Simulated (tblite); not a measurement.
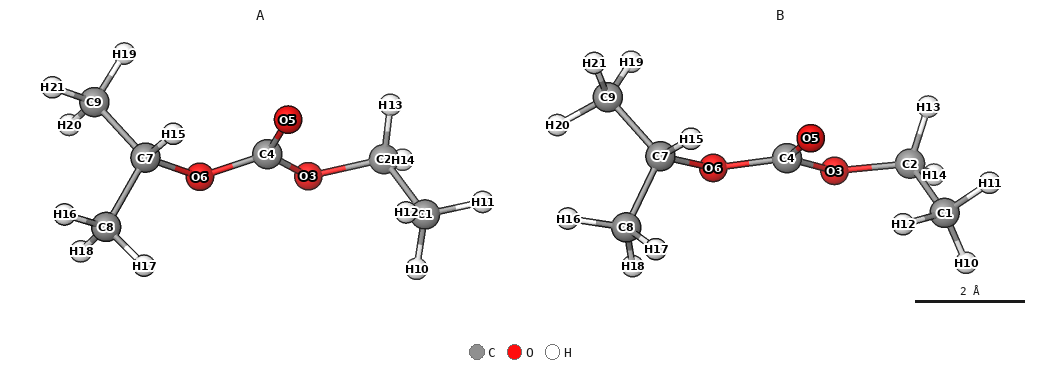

Two geometries of C₆H₁₂O₃, drawn at one scale. One is the start of a relaxation, the other its converged end. The picture is a ball-and-stick view, seen at a tilt.

The calculation used GFN2-xTB geometry optimisation, gas phase (tblite 0.8.0). 

### Which of the two is the end point?

Structure A is the relaxed one. After 87 geometry steps the energy has fallen by 28.5 kcal/mol. H20 moves most after the best rigid fit: 0.95 Å. Largest moves by element: H 0.95 Å, O 0.35 Å, C 0.27 Å. Among the contacts that change: C4–O5 1.262 → 1.200 Å, C4–O6 1.388 → 1.327 Å, C2–H13 1.140 → 1.095 Å, C9–H19 1.132 → 1.087 Å. Among the angles between lasting bonds that change: O3–C4–O6 118.9° → 108.1°, C2–O3–C4 126.3° → 116.4°, O3–C4–O5 119.8° → 125.6°. Groups turn about C7–C8 by about 40°, C1–C2 by about 40°, C7–C9 by about 40°.
